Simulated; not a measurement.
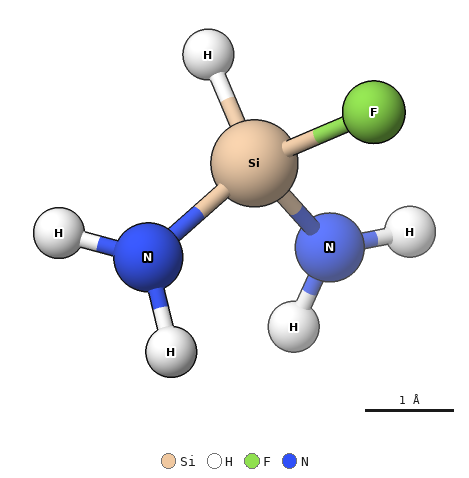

Figure 1. The starting structure (ball-and-stick view, seen at a tilt). Bond lengths as drawn: F–Si 1.80 Å, H–N 1.06 to 1.14 Å, H–Si 1.43 Å and N–Si 1.73 to 1.75 Å.

**Run report: SiN2H5F, molecular dynamics (part 1 of 4)**

SiN2H5F, computed with RKS BLYP-D4/6-31G.

It belongs to a series of runs on one base structure; here: dynamics from the last frame of an earlier run.

### The input
```yaml
crystal:
  periodic: [false, false, false]
  atoms:
    - { symbol: Si, position_ang: [-0.071969, -0.042401, 0.055874] }
    - { symbol: H, position_ang: [0.0461, -0.055185, 1.485044] }
    - { symbol: F, position_ang: [1.645337, 0.238138, -0.404682] }
    - { symbol: "N", position_ang: [-0.799627, 1.345785, -0.667289] }
    - { symbol: H, position_ang: [-1.763445, 1.28099, -1.113401] }
    - { symbol: H, position_ang: [-0.47012, 2.356324, -0.707012] }
    - { symbol: "N", position_ang: [-0.997935, -1.380483, -0.576244] }
    - { symbol: H, position_ang: [-1.557455, -1.949553, 0.158173] }
    - { symbol: H, position_ang: [-1.332765, -1.367763, -1.662224] }
basis:
  gaussian: { orbitals: "6-31G" }
hamiltonian:
  xc: blyp
  dispersion: d4
md:
  timestep: 0.5
  n_steps: 166
  ensemble: nvt_langevin
  temperature: 300.0
  initial_velocities: maxwell_boltzmann
  seed: 740500
  friction: 0.005
```

Run on 1 thread of Arm Neoverse V1, 24 GiB of memory available, shared host.

Command:
```bash
dft run input.yaml --threads 1 --pin off --max-ram 2048MiB --backend cpu --events-out ev --progress --plain --runs-dir out
```

### Log
```
Engine: dft, aarch64-unknown-linux-gnu
Functional definition: BLYP
  parameter beta = 0.0042
  parameter a = 0.04918
  parameter b = 0.132
  parameter c = 0.2533
  parameter d = 0.349
  exchange = b88_x(beta = beta)
  correlation = lyp_c(a = a, b = b, c = c, d = d)
696 factors; integrals over basis functions are off by at most 1.7e-4 eV
mean field evaluation 1: about -13637.7482 eV, gradient 9.0e1 eV
mean field evaluation 2: about -13591.1509 eV, gradient 1.6e2 eV
mean field evaluation 4: about -13653.2719 eV, gradient 1.3e1 eV
mean field evaluation 8: about -13653.5554 eV, gradient 2.3e-1 eV
mean field evaluation 16: about -13653.5555 eV, gradient 1.3e-5 eV
mean field -13653.55551884 eV, -501.7589106050 hartree, gradient 1.3e-5 eV, S^2 0.000000; 0 other end points of the search recorded, 0 dependent functions left out
the calculation of the forces begins
reference -13653.55581396 eV, -501.7589214504 hartree; 21, 21 occupied and 29, 29 virtual orbitals, 696 factors
md step     0: t =     0.00 fs  T =   266.7 K  F+E_penalty+E_count = -13653.89517716 eV  E_kin = 0.310224 eV  (25 SCF iters)
these checks for a lower state are left out or cut short: starts, cluster_reference, orbital_swaps, neighbouring_geometries, increment
696 factors; integrals over basis functions are off by at most 1.7e-4 eV
mean field -13653.64752630 eV, -501.7622918168 hartree, gradient 4.0e-5 eV, S^2 0.000000; 0 other end points of the search recorded, 0 dependent functions left out
the calculation of the forces begins
reference -13653.64782208 eV, -501.7623026866 hartree; 21, 21 occupied and 29, 29 virtual orbitals, 696 factors
md step     1: t =     0.50 fs  T =   359.0 K  F+E_penalty+E_count = -13653.98751113 eV  E_kin = 0.417653 eV  (25 SCF iters, 3 dispersion substeps)
[... from here on the SCF iterations and repeated set-up lines of each step are left out, up to the last step ...]
md step     2: t =     1.00 fs  T =   482.5 K  F+E_penalty+E_count = -13654.11900781 eV  E_kin = 0.561278 eV  (25 SCF iters, 3 dispersion substeps)
md step     3: t =     1.50 fs  T =   576.6 K  F+E_penalty+E_count = -13654.25153516 eV  E_kin = 0.670785 eV  (25 SCF iters, 3 dispersion substeps)
md step     4: t =     2.00 fs  T =   642.8 K  F+E_penalty+E_count = -13654.33841816 eV  E_kin = 0.747849 eV  (25 SCF iters, 3 dispersion substeps)
md step     5: t =     2.50 fs  T =   646.4 K  F+E_penalty+E_count = -13654.34467140 eV  E_kin = 0.751955 eV  (24 SCF iters, 3 dispersion substeps)
md step     6: t =     3.00 fs  T =   595.2 K  F+E_penalty+E_count = -13654.26041211 eV  E_kin = 0.692426 eV  (24 SCF iters, 3 dispersion substeps)
md step     7: t =     3.50 fs  T =   494.1 K  F+E_penalty+E_count = -13654.12546014 eV  E_kin = 0.574782 eV  (24 SCF iters, 3 dispersion substeps)
md step     8: t =     4.00 fs  T =   400.9 K  F+E_penalty+E_count = -13654.03119559 eV  E_kin = 0.466394 eV  (24 SCF iters, 3 dispersion substeps)
md step     9: t =     4.50 fs  T =   414.6 K  F+E_penalty+E_count = -13654.05499494 eV  E_kin = 0.482301 eV  (24 SCF iters, 3 dispersion substeps)
md step    10: t =     5.00 fs  T =   539.4 K  F+E_penalty+E_count = -13654.19175433 eV  E_kin = 0.627500 eV  (25 SCF iters, 3 dispersion substeps)
md step    11: t =     5.50 fs  T =   681.8 K  F+E_penalty+E_count = -13654.36219582 eV  E_kin = 0.793193 eV  (25 SCF iters, 3 dispersion substeps)
md step    12: t =     6.00 fs  T =   782.6 K  F+E_penalty+E_count = -13654.47603231 eV  E_kin = 0.910429 eV  (24 SCF iters, 3 dispersion substeps)
md step    13: t =     6.50 fs  T =   813.2 K  F+E_penalty+E_count = -13654.48928141 eV  E_kin = 0.946010 eV  (24 SCF iters, 3 dispersion substeps)
md step    14: t =     7.00 fs  T =   744.7 K  F+E_penalty+E_count = -13654.41059174 eV  E_kin = 0.866357 eV  (24 SCF iters, 3 dispersion substeps)
md step    15: t =     7.50 fs  T =   638.2 K  F+E_penalty+E_count = -13654.27738213 eV  E_kin = 0.742492 eV  (23 SCF iters, 3 dispersion substeps)
md step    16: t =     8.00 fs  T =   517.3 K  F+E_penalty+E_count = -13654.13797651 eV  E_kin = 0.601816 eV  (24 SCF iters, 3 dispersion substeps)
md step    17: t =     8.50 fs  T =   411.3 K  F+E_penalty+E_count = -13654.03443794 eV  E_kin = 0.478440 eV  (24 SCF iters, 3 dispersion substeps)
md step    18: t =     9.00 fs  T =   395.6 K  F+E_penalty+E_count = -13653.99509986 eV  E_kin = 0.460186 eV  (24 SCF iters, 3 dispersion substeps)
md step    19: t =     9.50 fs  T =   436.5 K  F+E_penalty+E_count = -13654.02979571 eV  E_kin = 0.507772 eV  (25 SCF iters, 3 dispersion substeps)
md step    20: t =    10.00 fs  T =   506.8 K  F+E_penalty+E_count = -13654.12397286 eV  E_kin = 0.589531 eV  (25 SCF iters, 3 dispersion substeps)
md step    21: t =    10.50 fs  T =   629.7 K  F+E_penalty+E_count = -13654.25596907 eV  E_kin = 0.732590 eV  (24 SCF iters, 3 dispersion substeps)
md step    22: t =    11.00 fs  T =   734.9 K  F+E_penalty+E_count = -13654.39143291 eV  E_kin = 0.854882 eV  (23 SCF iters, 3 dispersion substeps)
md step    23: t =    11.50 fs  T =   794.8 K  F+E_penalty+E_count = -13654.48271290 eV  E_kin = 0.924630 eV  (24 SCF iters, 3 dispersion substeps)
md step    24: t =    12.00 fs  T =   791.4 K  F+E_penalty+E_count = -13654.48930878 eV  E_kin = 0.920703 eV  (24 SCF iters, 3 dispersion substeps)
md step    25: t =    12.50 fs  T =   717.7 K  F+E_penalty+E_count = -13654.40003169 eV  E_kin = 0.834938 eV  (24 SCF iters, 3 dispersion substeps)
md step    26: t =    13.00 fs  T =   592.1 K  F+E_penalty+E_count = -13654.25358490 eV  E_kin = 0.688808 eV  (23 SCF iters, 3 dispersion substeps)
md step    27: t =    13.50 fs  T =   482.0 K  F+E_penalty+E_count = -13654.13009211 eV  E_kin = 0.560686 eV  (24 SCF iters, 3 dispersion substeps)
md step    28: t =    14.00 fs  T =   466.0 K  F+E_penalty+E_count = -13654.10924708 eV  E_kin = 0.542160 eV  (23 SCF iters, 3 dispersion substeps)
md step    29: t =    14.50 fs  T =   555.5 K  F+E_penalty+E_count = -13654.20395920 eV  E_kin = 0.646248 eV  (24 SCF iters, 3 dispersion substeps)
md step    30: t =    15.00 fs  T =   646.0 K  F+E_penalty+E_count = -13654.34477029 eV  E_kin = 0.751513 eV  (24 SCF iters, 3 dispersion substeps)
md step    31: t =    15.50 fs  T =   734.1 K  F+E_penalty+E_count = -13654.44689373 eV  E_kin = 0.853989 eV  (24 SCF iters, 3 dispersion substeps)
md step    32: t =    16.00 fs  T =   749.5 K  F+E_penalty+E_count = -13654.46704226 eV  E_kin = 0.871903 eV  (24 SCF iters, 3 dispersion substeps)
md step    33: t =    16.50 fs  T =   695.2 K  F+E_penalty+E_count = -13654.40705722 eV  E_kin = 0.808742 eV  (24 SCF iters, 3 dispersion substeps)
md step    34: t =    17.00 fs  T =   602.1 K  F+E_penalty+E_count = -13654.29892435 eV  E_kin = 0.700472 eV  (24 SCF iters, 3 dispersion substeps)
md step    35: t =    17.50 fs  T =   528.1 K  F+E_penalty+E_count = -13654.18209648 eV  E_kin = 0.614313 eV  (24 SCF iters, 3 dispersion substeps)
md step    36: t =    18.00 fs  T =   455.8 K  F+E_penalty+E_count = -13654.09099678 eV  E_kin = 0.530278 eV  (23 SCF iters, 3 dispersion substeps)
md step    37: t =    18.50 fs  T =   430.1 K  F+E_penalty+E_count = -13654.05384329 eV  E_kin = 0.500357 eV  (24 SCF iters, 3 dispersion substeps)
md step    38: t =    19.00 fs  T =   450.4 K  F+E_penalty+E_count = -13654.07978154 eV  E_kin = 0.523917 eV  (24 SCF iters, 3 dispersion substeps)
md step    39: t =    19.50 fs  T =   518.5 K  F+E_penalty+E_count = -13654.16055274 eV  E_kin = 0.603224 eV  (24 SCF iters, 3 dispersion substeps)
md step    40: t =    20.00 fs  T =   606.4 K  F+E_penalty+E_count = -13654.27734488 eV  E_kin = 0.705483 eV  (24 SCF iters, 3 dispersion substeps)
md step    41: t =    20.50 fs  T =   703.4 K  F+E_penalty+E_count = -13654.39822021 eV  E_kin = 0.818239 eV  (25 SCF iters, 3 dispersion substeps)
md step    42: t =    21.00 fs  T =   765.0 K  F+E_penalty+E_count = -13654.48564679 eV  E_kin = 0.889980 eV  (24 SCF iters, 3 dispersion substeps)
md step    43: t =    21.50 fs  T =   790.3 K  F+E_penalty+E_count = -13654.50781095 eV  E_kin = 0.919363 eV  (24 SCF iters, 3 dispersion substeps)
md step    44: t =    22.00 fs  T =   734.5 K  F+E_penalty+E_count = -13654.44977891 eV  E_kin = 0.854449 eV  (24 SCF iters, 3 dispersion substeps)
md step    45: t =    22.50 fs  T =   649.1 K  F+E_penalty+E_count = -13654.32791270 eV  E_kin = 0.755179 eV  (24 SCF iters, 3 dispersion substeps)
md step    46: t =    23.00 fs  T =   536.7 K  F+E_penalty+E_count = -13654.19578108 eV  E_kin = 0.624311 eV  (24 SCF iters, 3 dispersion substeps)
md step    47: t =    23.50 fs  T =   491.8 K  F+E_penalty+E_count = -13654.12573610 eV  E_kin = 0.572120 eV  (24 SCF iters, 3 dispersion substeps)
md step    48: t =    24.00 fs  T =   509.5 K  F+E_penalty+E_count = -13654.16046811 eV  E_kin = 0.592755 eV  (24 SCF iters, 3 dispersion substeps)
md step    49: t =    24.50 fs  T =   612.0 K  F+E_penalty+E_count = -13654.27410617 eV  E_kin = 0.711996 eV  (24 SCF iters, 3 dispersion substeps)
md step    50: t =    25.00 fs  T =   708.5 K  F+E_penalty+E_count = -13654.39434808 eV  E_kin = 0.824196 eV  (24 SCF iters, 3 dispersion substeps)
md step    51: t =    25.50 fs  T =   759.5 K  F+E_penalty+E_count = -13654.45663135 eV  E_kin = 0.883587 eV  (23 SCF iters, 3 dispersion substeps)
md step    52: t =    26.00 fs  T =   736.7 K  F+E_penalty+E_count = -13654.43611075 eV  E_kin = 0.857024 eV  (24 SCF iters, 3 dispersion substeps)
md step    53: t =    26.50 fs  T =   665.0 K  F+E_penalty+E_count = -13654.35048809 eV  E_kin = 0.773566 eV  (24 SCF iters, 3 dispersion substeps)
md step    54: t =    27.00 fs  T =   552.5 K  F+E_penalty+E_count = -13654.23496007 eV  E_kin = 0.642717 eV  (24 SCF iters, 3 dispersion substeps)
md step    55: t =    27.50 fs  T =   463.5 K  F+E_penalty+E_count = -13654.12849800 eV  E_kin = 0.539163 eV  (24 SCF iters, 3 dispersion substeps)
md step    56: t =    28.00 fs  T =   391.7 K  F+E_penalty+E_count = -13654.06170044 eV  E_kin = 0.455666 eV  (24 SCF iters, 3 dispersion substeps)
md step    57: t =    28.50 fs  T =   401.1 K  F+E_penalty+E_count = -13654.04581351 eV  E_kin = 0.466589 eV  (25 SCF iters, 3 dispersion substeps)
md step    58: t =    29.00 fs  T =   425.7 K  F+E_penalty+E_count = -13654.07772899 eV  E_kin = 0.495218 eV  (25 SCF iters, 3 dispersion substeps)
md step    59: t =    29.50 fs  T =   496.9 K  F+E_penalty+E_count = -13654.14637178 eV  E_kin = 0.578109 eV  (25 SCF iters, 3 dispersion substeps)
md step    60: t =    30.00 fs  T =   554.2 K  F+E_penalty+E_count = -13654.22881214 eV  E_kin = 0.644776 eV  (24 SCF iters, 3 dispersion substeps)
md step    61: t =    30.50 fs  T =   606.5 K  F+E_penalty+E_count = -13654.29998126 eV  E_kin = 0.705594 eV  (24 SCF iters, 3 dispersion substeps)
md step    62: t =    31.00 fs  T =   634.8 K  F+E_penalty+E_count = -13654.33289423 eV  E_kin = 0.738459 eV  (25 SCF iters, 3 dispersion substeps)
md step    63: t =    31.50 fs  T =   619.4 K  F+E_penalty+E_count = -13654.30407458 eV  E_kin = 0.720606 eV  (24 SCF iters, 3 dispersion substeps)
md step    64: t =    32.00 fs  T =   552.8 K  F+E_penalty+E_count = -13654.21011084 eV  E_kin = 0.643037 eV  (24 SCF iters, 3 dispersion substeps)
md step    65: t =    32.50 fs  T =   460.7 K  F+E_penalty+E_count = -13654.08148417 eV  E_kin = 0.535928 eV  (23 SCF iters, 3 dispersion substeps)
md step    66: t =    33.00 fs  T =   385.8 K  F+E_penalty+E_count = -13653.97741384 eV  E_kin = 0.448859 eV  (23 SCF iters, 3 dispersion substeps)
md step    67: t =    33.50 fs  T =   364.6 K  F+E_penalty+E_count = -13653.95615289 eV  E_kin = 0.424133 eV  (23 SCF iters, 3 dispersion substeps)
md step    68: t =    34.00 fs  T =   454.4 K  F+E_penalty+E_count = -13654.03779148 eV  E_kin = 0.528577 eV  (24 SCF iters, 3 dispersion substeps)
md step    69: t =    34.50 fs  T =   580.1 K  F+E_penalty+E_count = -13654.17661823 eV  E_kin = 0.674902 eV  (24 SCF iters, 3 dispersion substeps)
md step    70: t =    35.00 fs  T =   691.6 K  F+E_penalty+E_count = -13654.29876440 eV  E_kin = 0.804536 eV  (24 SCF iters, 3 dispersion substeps)
md step    71: t =    35.50 fs  T =   721.7 K  F+E_penalty+E_count = -13654.35234311 eV  E_kin = 0.839537 eV  (24 SCF iters, 3 dispersion substeps)
md step    72: t =    36.00 fs  T =   705.4 K  F+E_penalty+E_count = -13654.32958078 eV  E_kin = 0.820618 eV  (24 SCF iters, 3 dispersion substeps)
md step    73: t =    36.50 fs  T =   624.4 K  F+E_penalty+E_count = -13654.25281258 eV  E_kin = 0.726363 eV  (25 SCF iters, 3 dispersion substeps)
md step    74: t =    37.00 fs  T =   560.5 K  F+E_penalty+E_count = -13654.15576927 eV  E_kin = 0.652085 eV  (25 SCF iters, 3 dispersion substeps)
md step    75: t =    37.50 fs  T =   478.8 K  F+E_penalty+E_count = -13654.06955358 eV  E_kin = 0.557057 eV  (25 SCF iters, 3 dispersion substeps)
md step    76: t =    38.00 fs  T =   432.5 K  F+E_penalty+E_count = -13654.01877752 eV  E_kin = 0.503091 eV  (25 SCF iters, 3 dispersion substeps)
md step    77: t =    38.50 fs  T =   417.6 K  F+E_penalty+E_count = -13654.01791854 eV  E_kin = 0.485868 eV  (25 SCF iters, 3 dispersion substeps)
md step    78: t =    39.00 fs  T =   440.9 K  F+E_penalty+E_count = -13654.06620646 eV  E_kin = 0.512937 eV  (23 SCF iters, 3 dispersion substeps)
md step    79: t =    39.50 fs  T =   530.0 K  F+E_penalty+E_count = -13654.15229112 eV  E_kin = 0.616583 eV  (24 SCF iters, 3 dispersion substeps)
md step    80: t =    40.00 fs  T =   604.7 K  F+E_penalty+E_count = -13654.25475087 eV  E_kin = 0.703525 eV  (24 SCF iters, 3 dispersion substeps)
md step    81: t =    40.50 fs  T =   695.8 K  F+E_penalty+E_count = -13654.34250167 eV  E_kin = 0.809459 eV  (24 SCF iters, 3 dispersion substeps)
md step    82: t =    41.00 fs  T =   723.1 K  F+E_penalty+E_count = -13654.38102267 eV  E_kin = 0.841165 eV  (24 SCF iters, 3 dispersion substeps)
md step    83: t =    41.50 fs  T =   707.9 K  F+E_penalty+E_count = -13654.34919995 eV  E_kin = 0.823551 eV  (25 SCF iters, 3 dispersion substeps)
md step    84: t =    42.00 fs  T =   628.4 K  F+E_penalty+E_count = -13654.25064339 eV  E_kin = 0.731046 eV  (24 SCF iters, 3 dispersion substeps)
md step    85: t =    42.50 fs  T =   540.1 K  F+E_penalty+E_count = -13654.12522347 eV  E_kin = 0.628280 eV  (25 SCF iters, 3 dispersion substeps)
md step    86: t =    43.00 fs  T =   470.2 K  F+E_penalty+E_count = -13654.04425554 eV  E_kin = 0.546983 eV  (23 SCF iters, 3 dispersion substeps)
md step    87: t =    43.50 fs  T =   489.7 K  F+E_penalty+E_count = -13654.06087079 eV  E_kin = 0.569641 eV  (25 SCF iters, 3 dispersion substeps)
md step    88: t =    44.00 fs  T =   564.3 K  F+E_penalty+E_count = -13654.16011022 eV  E_kin = 0.656439 eV  (24 SCF iters, 3 dispersion substeps)
md step    89: t =    44.50 fs  T =   662.7 K  F+E_penalty+E_count = -13654.27823842 eV  E_kin = 0.770972 eV  (24 SCF iters, 3 dispersion substeps)
md step    90: t =    45.00 fs  T =   705.2 K  F+E_penalty+E_count = -13654.35142163 eV  E_kin = 0.820368 eV  (24 SCF iters, 3 dispersion substeps)
md step    91: t =    45.50 fs  T =   706.5 K  F+E_penalty+E_count = -13654.34528248 eV  E_kin = 0.821855 eV  (24 SCF iters, 3 dispersion substeps)
md step    92: t =    46.00 fs  T =   645.9 K  F+E_penalty+E_count = -13654.26582126 eV  E_kin = 0.751362 eV  (24 SCF iters, 3 dispersion substeps)
md step    93: t =    46.50 fs  T =   554.8 K  F+E_penalty+E_count = -13654.14864167 eV  E_kin = 0.645444 eV  (24 SCF iters, 3 dispersion substeps)
md step    94: t =    47.00 fs  T =   470.8 K  F+E_penalty+E_count = -13654.03027914 eV  E_kin = 0.547704 eV  (24 SCF iters, 3 dispersion substeps)
md step    95: t =    47.50 fs  T =   406.0 K  F+E_penalty+E_count = -13653.94279930 eV  E_kin = 0.472299 eV  (25 SCF iters, 3 dispersion substeps)
md step    96: t =    48.00 fs  T =   376.9 K  F+E_penalty+E_count = -13653.91137601 eV  E_kin = 0.438494 eV  (25 SCF iters, 3 dispersion substeps)
md step    97: t =    48.50 fs  T =   406.9 K  F+E_penalty+E_count = -13653.94423321 eV  E_kin = 0.473360 eV  (25 SCF iters, 3 dispersion substeps)
md step    98: t =    49.00 fs  T =   473.2 K  F+E_penalty+E_count = -13654.02805340 eV  E_kin = 0.550453 eV  (24 SCF iters, 3 dispersion substeps)
md step    99: t =    49.50 fs  T =   563.2 K  F+E_penalty+E_count = -13654.13324894 eV  E_kin = 0.655162 eV  (24 SCF iters, 3 dispersion substeps)
md step   100: t =    50.00 fs  T =   638.2 K  F+E_penalty+E_count = -13654.22940421 eV  E_kin = 0.742486 eV  (24 SCF iters, 3 dispersion substeps)
md step   101: t =    50.50 fs  T =   695.5 K  F+E_penalty+E_count = -13654.28310512 eV  E_kin = 0.809095 eV  (24 SCF iters, 3 dispersion substeps)
```

Time and hardware: the BLYP-D4/6-31G dynamics run behind this (9 atoms in its input) took 5.5 min (wall time) on one thread of Arm Neoverse V1. The machine was shared with other jobs. The program was a development build.
